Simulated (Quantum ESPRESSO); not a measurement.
# Energy and gap at +3 % biaxial strain: 2H-HfCl2, 1 layer

How the rows were computed: Quantum ESPRESSO 7.5 driven by ASE, PBE, GBRV ultrasoft, ESM (bc1); atomic heights clamped; cell area 9.709 Å² at zero strain.

| strain (%) | energy (meV a cell) | gap on the mesh (eV) |
| --- | --- | --- |
| −3 | 79.56 | 0.940 |
| −1.5 | 18.31 | 1.001 |
| 0 | 0.00 | 1.053 |
| +1.5 | 19.31 | 1.076 |

**Question.** What are energy and gap at +3 %, and how stiff is the sheet?

**Fit.** About zero, E'' = (18.31 + 19.31 − 2 × 0.00)/1.5² = 16.72 meV per %² and E' = (19.31 − 18.31)/3 = 0.33 meV per %. With E = A K ε², where K = (C11 + C22)/2 + C12 (C11 + C12 for a hexagonal sheet), K = 16.72 × 10/(2 × 9.709) × 16.02 = 138 N/m. The parabola gives E(+3 %) = 0.00 + 3 × (0.33) + 4.5 × 16.72 = 76.2 meV. Continuing the last slope, the gap is 2 × 1.076 − 1.053 = 1.099 eV.

What the calculation gave: E = 72.0 meV and the gap 1.096 eV. The parabola misses by +4.2 meV, too high, since bonds soften under tension. The gap's line misses by +0.003 eV.

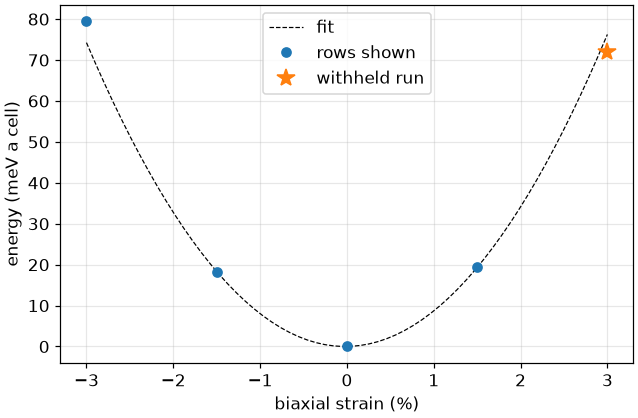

The rows shown, the fit and the withheld run.

Caveats: Clamped heights stiffen sheets with several planes. Semilocal gap, no spin-orbit coupling.

Measured cost: 4.2 min on 2 MPI ranks of Intel Xeon Platinum 8488C (Sapphire Rapids), shared host (Quantum ESPRESSO, whole script of 5 runs, PBE, HfCl2, k-mesh 12×12×1, cutoff 40 Ry).
